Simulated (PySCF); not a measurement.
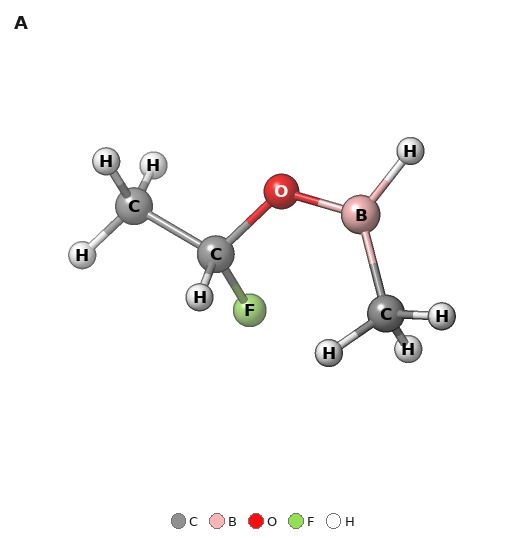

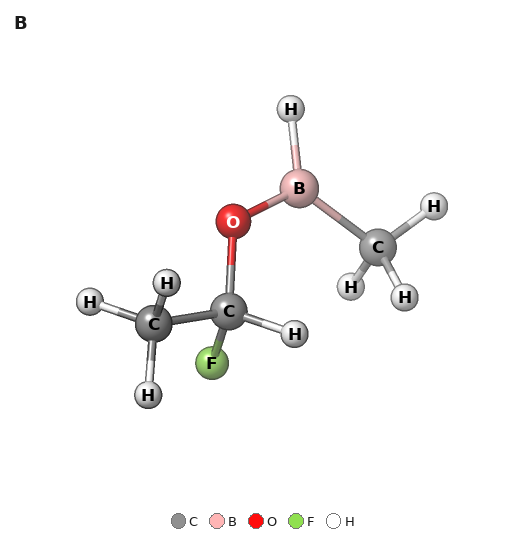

Atoms fade into the background with distance from the viewer. The geometry was computed by an optimisation with PBE0-D3(BJ)/def2-SVP. No frequency run is at hand to confirm it as a minimum.

Question: How are A and B related: the same structure turned, mirror images, conformers, diastereomers or constitutional isomers?

Answer: They are the same structure, C3H8BFO (CBO[C@@H](C)F), seen from two directions: a rotation takes one into the other. The geometry is chiral (C1), so its mirror image would differ.

Run time: the PBE0-D3(BJ)/def2-SVP geometry optimisation behind this (14 atoms in its input) needed 38 s on one thread of Arm Neoverse V2, with a peak memory of 0.51 GiB. The host was shared with other jobs, which can slow a run.
